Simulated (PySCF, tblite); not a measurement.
# C7H9FGe: geometry, infrared bands and NMR shifts

Aim: predict the infrared bands and NMR shifts of C7H9FGe (`FC1=[CH]/[GeH2][CH2]\C=C/C=C\1`).

The runs use tblite 0.8.0 and PySCF 2.14.0, with density-fitted response routines of our own; the level of theory stands in each step. All values are computed, except where a source is named. Atoms are numbered from 0 throughout.

**1. The molecule as given**

18 atoms, charge 0, multiplicity 1; geometry from: force field or distance geometry start.

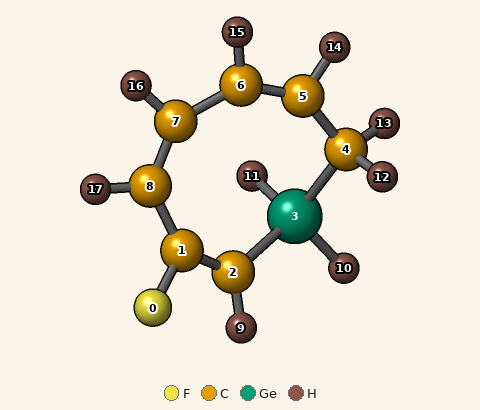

As it starts; fluorine yellow, carbon amber, germanium teal, hydrogen brown, atoms numbered; sticks join atoms by distance.

**2. Relaxing the molecule with GFN2-xTB**

The job: settings as JSON, then the geometry in Å.

```
{"job": {"kind": "relax", "xc": "GFN2-xTB", "basis": "xTB"}, "charge": 0, "multiplicity": 1}
F     -1.580800    -2.861900     0.589200
C     -1.031100    -1.718600     0.107300
C      0.269500    -1.931700    -0.097800
Ge     1.608700    -0.698900    -0.780800
C      1.716100     0.866200     0.330700
C      0.492200     1.693500     0.371000
C     -0.809500     1.638000     0.279500
C     -1.863700     0.668600     0.073300
C     -1.996800    -0.652300    -0.002600
H      0.627500    -2.920000     0.127000
H      2.941300    -1.469200    -0.812400
H      1.259100    -0.253900    -2.212100
H      2.071100     0.601700     1.368700
H      2.589900     1.472400    -0.075200
H      0.790200     2.750600     0.555400
H     -1.254300     2.621900     0.418600
H     -2.815900     1.158500    -0.067800
H     -3.022200    -0.958600    -0.183800
```

Launch:

```
$ OMP_NUM_THREADS=1 python probes_run.py task.json out
```

One launch serves the whole session: the jobs run in the order shown.

Standard output:

```text
step      E/eV     max force
  0    -710.67266    3.134
  1    -710.84383    2.038
  2    -710.91804    0.741
  3    -710.95932    0.522
  4    -710.99605    0.477
  5    -711.01668    0.417
  6    -711.03699    0.318
  7    -711.04973    0.297
  8    -711.05855    0.204
  9    -711.06591    0.199
 10    -711.07445    0.275
 11    -711.08314    0.275
 12    -711.09014    0.226
 13    -711.09566    0.169
 14    -711.10055    0.167
 15    -711.10455    0.159
 16    -711.10724    0.120
 17    -711.10935    0.121
 18    -711.11217    0.171
 19    -711.11639    0.240
 20    -711.12098    0.202
 21    -711.12408    0.110
 22    -711.12580    0.093
 23    -711.12741    0.124
 24    -711.12981    0.178
 25    -711.13299    0.183
 26    -711.13618    0.121
 27    -711.13901    0.118
 28    -711.14203    0.150
 29    -711.14588    0.219
 30    -711.15052    0.220
 31    -711.15536    0.174
 32    -711.16035    0.194
 33    -711.16618    0.193
 34    -711.17304    0.283
 35    -711.17993    0.256
 36    -711.18593    0.173
 37    -711.19115    0.179
 38    -711.19619    0.204
 39    -711.20107    0.250
 40    -711.20256    0.226
 41    -711.20707    0.131
 42    -711.20875    0.103
 43    -711.21081    0.098
 44    -711.21246    0.126
 45    -711.21412    0.093
 46    -711.21490    0.053
 47    -711.21533    0.050
 48    -711.21579    0.063
 49    -711.21640    0.080
 50    -711.21716    0.077
 51    -711.21813    0.094
 52    -711.21948    0.106
 53    -711.22124    0.106
 54    -711.22316    0.112
 55    -711.22496    0.087
 56    -711.22666    0.109
 57    -711.22856    0.126
 58    -711.23130    0.114
 59    -711.23413    0.124
 60    -711.23651    0.128
 61    -711.23871    0.130
 62    -711.24134    0.135
 63    -711.24406    0.105
 64    -711.24677    0.131
 65    -711.24917    0.124
 66    -711.25174    0.183
 67    -711.25466    0.159
 68    -711.25938    0.151
 69    -711.26374    0.175
 70    -711.27117    0.226
 71    -711.27978    0.245
 72    -711.28323    0.389
 73    -711.29518    0.313
 74    -711.29870    0.378
 75    -711.30929    0.145
 76    -711.31622    0.307
 77    -711.32340    0.187
 78    -711.33315    0.200
 79    -711.33744    0.179
 80    -711.34368    0.154
 81    -711.34854    0.142
 82    -711.35277    0.140
 83    -711.35489    0.193
 84    -711.35891    0.159
 85    -711.36207    0.145
 86    -711.36671    0.112
 87    -711.37103    0.142
 88    -711.37524    0.140
 89    -711.37855    0.155
 90    -711.38124    0.129
 91    -711.38405    0.138
 92    -711.38670    0.156
 93    -711.38916    0.139
 94    -711.39301    0.120
 95    -711.39516    0.118
 96    -711.39891    0.125
 97    -711.40154    0.106
 98    -711.40371    0.084
 99    -711.40493    0.121
100    -711.40583    0.129
101    -711.40664    0.069
102    -711.40737    0.075
103    -711.40814    0.064
104    -711.40919    0.087
105    -711.41019    0.062
106    -711.41084    0.043
107    -711.41118    0.053
108    -711.41148    0.049
109    -711.41184    0.048
110    -711.41230    0.054
111    -711.41266    0.045
112    -711.41309    0.049
113    -711.41350    0.049
114    -711.41398    0.065
115    -711.41454    0.065
116    -711.41510    0.074
117    -711.41577    0.060
118    -711.41653    0.051
119    -711.41719    0.051
120    -711.41777    0.052
121    -711.41830    0.052
122    -711.41872    0.044
123    -711.41906    0.046
124    -711.41931    0.046
125    -711.41955    0.035
126    -711.41976    0.021
127    -711.41986    0.022
128    -711.41997    0.025
129    -711.42006    0.017
130    -711.42011    0.012
131    -711.42014    0.013
132    -711.42017    0.012
133    -711.42020    0.013
134    -711.42022    0.011
135    -711.42024    0.009
```

The steps of the relaxation: (not every step is listed)

```tsv
step	energy from step 0 (eV)	largest force (eV/Å)
0	0.0000	3.1338
1	-0.1712	2.0381
2	-0.2454	0.7406
3	-0.2867	0.5223
4	-0.3234	0.4769
5	-0.3440	0.4174
6	-0.3643	0.3176
7	-0.3771	0.2966
8	-0.3859	0.2045
20	-0.4483	0.2023
32	-0.4877	0.1944
44	-0.5398	0.1261
56	-0.5540	0.1092
68	-0.5867	0.1510
80	-0.6710	0.1537
92	-0.7140	0.1562
104	-0.7365	0.0870
116	-0.7424	0.0739
128	-0.7473	0.0249
130	-0.7475	0.0122
131	-0.7475	0.0131
132	-0.7475	0.0117
133	-0.7475	0.0128
134	-0.7476	0.0108
135	-0.7476	0.0095
```

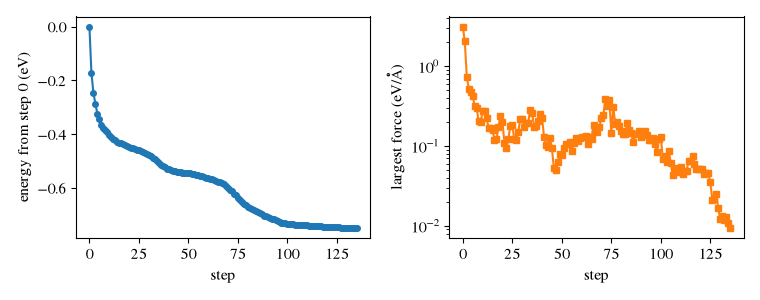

Energy and largest force along the relaxation.

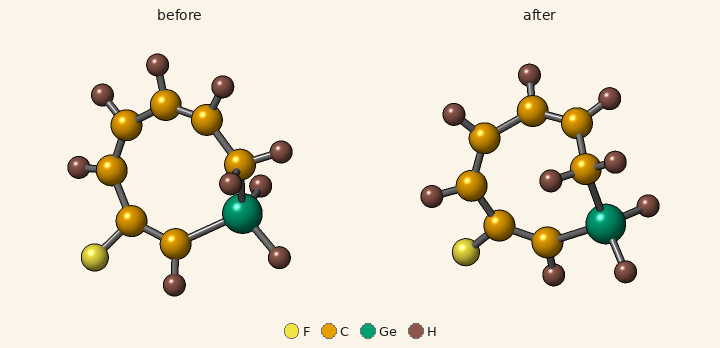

The geometry before (left) and after (right).

Distances of close pairs at the start and the end, largest changes first:

```tsv
bond	before (Å)	after (Å)	change (Å)
Ge3–C4	1.923	1.982	+0.059
C4–H13	1.138	1.088	-0.050
C4–H12	1.128	1.090	-0.039
Ge3–H11	1.539	1.505	-0.034
C5–H14	1.114	1.082	-0.032
Ge3–H10	1.540	1.513	-0.026
C5–C6	1.306	1.330	+0.024
F0–C1	1.357	1.373	+0.016
```

The end geometry stands in the next job.

**3. Harmonic vibrations with GFN2-xTB**

The job: settings as JSON, then the geometry in Å.

```
{"job": {"kind": "ir", "xc": "GFN2-xTB", "basis": "xTB"}, "charge": 0, "multiplicity": 1}
F     -1.844006    -2.704707    -0.349826
C     -1.003825    -1.635623    -0.161641
C      0.204364    -1.757790    -0.710518
Ge     1.784044    -0.661306    -0.551675
C      1.376474     0.895352     0.605494
C      0.443568     1.742753    -0.174719
C     -0.880861     1.617148    -0.168446
C     -1.663005     0.691203     0.634155
C     -1.683040    -0.646177     0.651914
H      0.359718    -2.688336    -1.245324
H      2.912924    -1.530160    -0.041678
H      2.205056    -0.199108    -1.920347
H      0.907000     0.529825     1.518614
H      2.277736     1.445921     0.868367
H      0.898202     2.503035    -0.796129
H     -1.480350     2.333650    -0.719174
H     -2.396751     1.188865     1.262118
H     -2.426007    -1.118228     1.287158
```

Standard output:

```text
mode    cm-1     km/mol
  1      36.9      0.59
  2     142.0      1.38
  3     150.7      1.10
  4     172.0      0.75
  5     201.8      1.95
  6     290.0      1.89
  7     328.3     18.00
  8     356.1      1.09
  9     419.5     14.05
 10     431.1     46.13
 11     496.8     17.80
 12     561.1     22.20
 13     590.5     12.30
 14     613.0      7.33
 15     637.5     33.87
 16     673.6     86.00
 17     731.3     53.26
 18     772.1     55.70
 19     792.0     18.02
 20     809.9     55.15
 21     830.1     85.19
 22     850.5    190.49
 23     901.6      5.18
 24     908.7      7.37
 25     932.8      1.88
 26     984.1     13.96
 27    1026.1    144.99
 28    1062.2     28.21
 29    1120.1     10.07
 30    1153.9     27.42
 31    1238.7      4.37
 32    1249.9     23.61
 33    1272.4      1.29
 34    1339.3      5.65
 35    1396.3      9.16
 36    1440.5      1.52
 37    1641.8     91.72
 38    1666.4     35.96
 39    1689.6     20.21
 40    1904.8    406.69
 41    1985.5    447.20
 42    2973.9     19.52
 43    2989.1     24.48
 44    3005.1     21.81
 45    3022.2     16.22
 46    3025.5     22.63
 47    3035.7     27.89
 48    3054.4     53.09
```

The strongest bands and the atoms that carry them (share of the mass-weighted mode):

```tsv
cm⁻¹	km/mol	atoms
674	86.0	H10 25 %, C2 16 %, C7 14 %, C4 11 %
772	55.7	H13 13 %, H16 11 %
830	85.2	H12 14 %, C4 10 %, C7 10 %
850	190.5	H11 48 %, H10 44 %
1026	145.0	C1 42 %, F0 17 %, H9 11 %
1642	91.7	C1 53 %, C2 36 %
1905	406.7	H10 89 %, H11 10 %
1986	447.2	H11 89 %
```

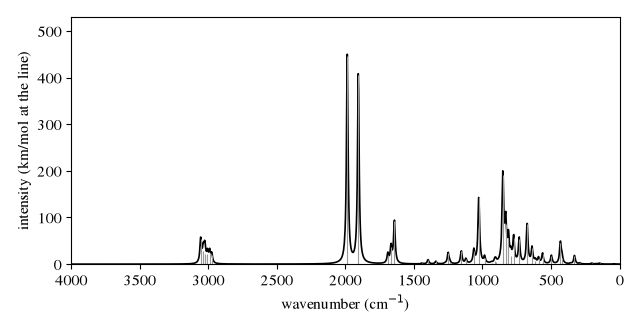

The infrared spectrum from these modes, unscaled. Lines are broadened to a width of 14 cm⁻¹ (Lorentzian).

**4. Shielding tensors: PBE0/pcSseg-1**

The job, as its differences from that of step 3:

```diff
@@ -1,2 +1,2 @@
-{"job": {"kind": "ir", "xc": "GFN2-xTB", "basis": "xTB"}, "charge": 0, "multiplicity": 1}
+{"job": {"kind": "nmr", "xc": "PBE0", "basis": "pcSseg-1"}, "charge": 0, "multiplicity": 1}
 F     -1.844006    -2.704707    -0.349826
```

Method: GIAO PBE0/pcSseg-1 NMR shielding, non-relativistic, gas phase.

Standard output:

```text
coarse grid: 71224 points
cycle   1  E = -2447.8910383087  dE =  6.449e-01  |g| = 1.008e+00  |ddm| = 4.163e+00
cycle   2  E = -2447.8369044361  dE =  5.413e-02  |g| = 1.120e+00  |ddm| = 1.226e+00
cycle   3  E = -2447.9929460577  dE = -1.560e-01  |g| = 1.477e-01  |ddm| = 7.756e-01
cycle   4  E = -2447.9961839064  dE = -3.238e-03  |g| = 8.005e-02  |ddm| = 1.607e-01
cycle   5  E = -2447.9975637879  dE = -1.380e-03  |g| = 1.267e-02  |ddm| = 6.976e-02
cycle   6  E = -2447.9975929082  dE = -2.912e-05  |g| = 5.346e-03  |ddm| = 1.438e-02
cycle   7  E = -2447.9975984132  dE = -5.505e-06  |g| = 8.297e-04  |ddm| = 5.082e-03
final grid: 151448 points
cycle   8  E = -2447.9975535223  dE = -2.566e-08  |g| = 1.201e-03  |ddm| = 4.024e-03
cycle   9  E = -2447.9975530352  dE =  4.871e-07  |g| = 1.893e-03  |ddm| = 2.435e-03
cycle  10  E = -2447.9975538427  dE = -8.075e-07  |g| = 1.682e-04  |ddm| = 1.533e-03
cycle  11  E = -2447.9975538496  dE = -6.878e-09  |g| = 3.243e-05  |ddm| = 1.633e-04
cycle  12  E = -2447.9975538498  dE = -2.055e-10  |g| = 1.163e-05  |ddm| = 3.642e-05
converged SCF energy = -2447.9975538498

GIAO shielding tensors (ppm)
atom      isotropic    diamagn.    paramagn.     s11        s22        s33       span
  0 F      210.049     477.931    -267.882    110.401    217.810    301.937    191.536
  1 C       13.409     249.697    -236.288    -95.196     63.993     71.430    166.626
  2 C       80.221     263.419    -183.198     -1.837     73.094    169.407    171.245
  3 Ge    1459.447    2754.263   -1294.815   1323.833   1477.878   1576.631    252.798
  4 C      169.709     251.989     -82.281    149.947    172.745    186.435     36.488
  5 C       42.037     257.379    -215.342    -69.752     36.751    159.112    228.864
  6 C       55.137     255.336    -200.199    -51.801     71.784    145.428    197.229
  7 C       45.952     256.972    -211.020    -62.680     47.012    153.523    216.202
  8 C       57.954     255.726    -197.772    -32.975     67.008    139.830    172.805
  9 H       25.982      29.459      -3.478     22.493     26.006     29.446      6.952
 10 H       26.783      28.731      -1.948     19.493     21.561     39.294     19.801
 11 H       27.425      29.339      -1.914     21.472     22.057     38.746     17.274
 12 H       29.396      32.073      -2.677     25.618     28.359     34.209      8.591
 13 H       29.798      29.885      -0.088     25.024     27.049     37.319     12.295
 14 H       25.412      31.439      -6.027     22.458     25.541     28.238      5.780
 15 H       25.505      30.206      -4.702     23.068     25.365     28.080      5.012
 16 H       25.232      29.373      -4.141     22.440     25.836     27.420      4.980
 17 H       25.710      29.074      -3.364     22.785     26.003     28.341      5.556
```

It took 1.7 min on 1 thread of Arm Neoverse N1, shared host; peak memory 1.1 GiB.

Shifts follow as δ = σ(reference) − σ, with reference shieldings (ppm) from runs at the same level and on the same kind of geometry: ¹H TMS 31.72, ¹³C TMS 186.9, ¹⁹F CFCl3 170.9, ⁷³Ge GeMe4 1331. The references are single molecules in the gas phase, so shifts against H2O, NH3, PH3, H3PO4 or CFCl3 are not on the usual liquid scales and can be off by tens of ppm. Atoms listed in one row are averaged.

```tsv
atoms	environment	σ (ppm)	δ (ppm)
C1	fully substituted alkene carbon	13.4	173.5
C5	alkene CH	42.0	144.9
C7	alkene CH	46.0	141.0
C6	alkene CH	55.1	131.8
C8	alkene CH	58.0	129.0
C2	alkene CH	80.2	106.7
C4	allylic sp3 CH2 bonded to Ge	169.7	17.2
H16	hydrogen on an alkene CH	25.23	6.49
H14	hydrogen on an alkene CH	25.41	6.30
H15	hydrogen on an alkene CH	25.50	6.21
H17	hydrogen on an alkene CH	25.71	6.01
H9	hydrogen on an alkene CH	25.98	5.74
H10, H11	hydrogen on a germanium bonded to 2 C, in a 8-membered ring	27.10	4.61
H12, H13	hydrogen on an allylic sp3 CH2 bonded to Ge	29.60	2.12
F0	vinylic fluorine	210.0	-39.1
Ge3	germanium bonded to 2 C, 2 H, in a 8-membered ring	1459	-128
```

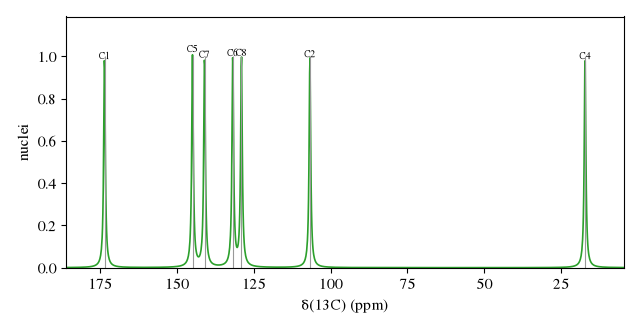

¹³C lines at the computed shifts, without couplings. Lines are broadened to a width of 0.63 ppm (Lorentzian).

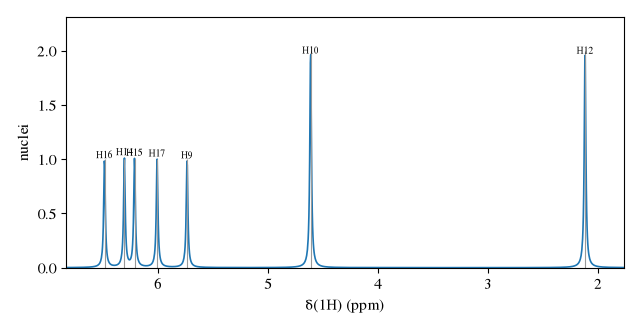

¹H lines at the computed shifts, without couplings. Lines are broadened to a width of 0.02 ppm (Lorentzian).

Charges from the same density, by scheme (e):

```tsv
atoms	Mulliken	IAO	Hirshfeld	ESP fit
F0	-0.30	-0.29	-0.10	-0.25
C1	0.30	0.30	0.09	0.52
C2	-0.46	-0.46	-0.17	-0.58
Ge3	0.54	0.67	0.34	0.48
C4	-0.40	-0.51	-0.15	-0.39
C5	-0.16	-0.12	-0.04	-0.12
C6	-0.09	-0.19	-0.06	-0.25
C7	-0.11	-0.13	-0.02	0.08
C8	-0.20	-0.19	-0.06	-0.40
```

Hirshfeld charges:

F0 -0.10; C1 0.09; C2 -0.17; Ge3 0.34; C4 -0.15; C5 -0.04; C6 -0.06; C7 -0.02; C8 -0.06; H9 0.04; H10 -0.08; H11 -0.08; H12 0.04; H13 0.05; H14 0.05; H15 0.05; H16 0.05; H17 0.05

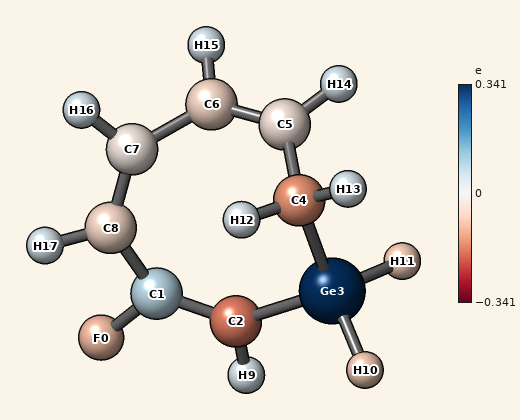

Hirshfeld charges, as colours on the atoms.

Mayer bond orders: F0–C1 0.87, C1–C2 1.84, C2–Ge3 0.86, Ge3–C4 0.91, C4–C5 1.06, C5–C6 1.86, C6–C7 1.08, C7–C8 1.85, C8–C1 1.10.

Ring of atoms C1, C2, Ge3, C4, C5, C6, C7, C8: NICS(0) -1.0, NICS(1) -2.4, NICS(1)zz 2.5 ppm (means of both faces).

The fields below are evaluated on a grid from the run's orbitals.

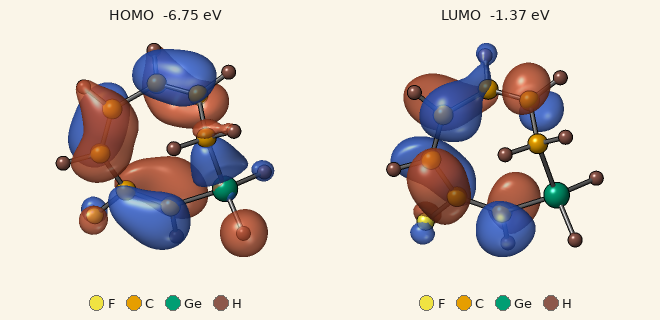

Frontier orbitals at PBE0/pcSseg-1; each surface holds 70 % of the orbital's density, blue and red mark the sign.

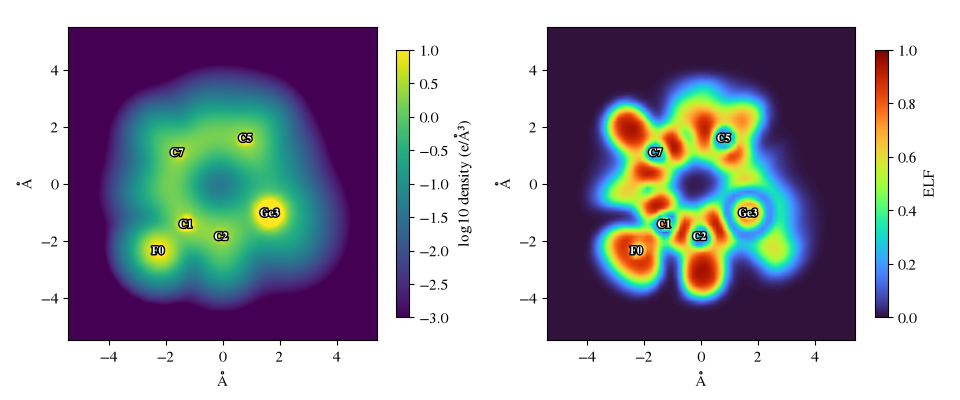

Density (left) and ELF (right) in a plane through or near 6 of the atoms.

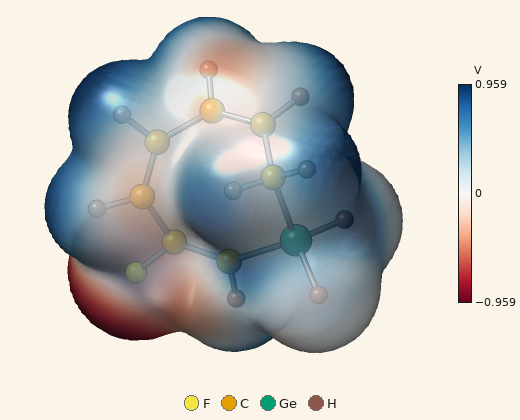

Electrostatic potential on the surface of density 0.002 e/bohr³; red is low, blue high. It runs from -0.96 V near F0 to 0.96 V near H16.

**5. What came out**

| quantity | value |
| --- | --- |
| strongest single infrared mode (GFN2-xTB) | 1986 cm⁻¹, 447 km/mol |
| zero-point energy (GFN2-xTB) | 81.4 kcal/mol |
| ¹³C shifts against TMS (PBE0/pcSseg-1) | 173.5, 144.9, 141.0, 131.8, 129.0, 106.7, 17.2 ppm |
| ¹H shifts against TMS (PBE0/pcSseg-1, means over atoms taken as alike) | 6.49, 6.30, 6.21, 6.01, 5.74, 4.61, 2.12 ppm |
| ¹⁹F shifts against CFCl3 (PBE0/pcSseg-1) | -39.1 ppm |
| ⁷³Ge shifts against GeMe4 (PBE0/pcSseg-1) | -128 ppm |
| surface potential, least and greatest | -0.96 V and 0.96 V |

In words: Relaxing lowered the energy by 0.748 eV in 135 steps; the close pair that moved most is Ge3–C4, from 1.923 to 1.982 Å. All 48 modes are real, so the xTB geometry is a minimum. The strongest single mode, at 1986 cm⁻¹, moves mainly H11. Unscaled tight-binding wavenumbers are off by several per cent, some by more. Its intensities can rank the bands wrongly. At PBE0/pcSseg-1: Shielding is most anisotropic at Ge3 (span 253 ppm, paramagnetic term -1295 ppm). At PBE0/pcSseg-1, counted by nearest atom on the grid, the HOMO lies on C2 19 %; 4 C atoms about 12 % each, the LUMO on C7 21 %; C2, C8 about 15 % each. Spin-orbit coupling is left out, which matters for shieldings and couplings at and beside the heavy atoms.
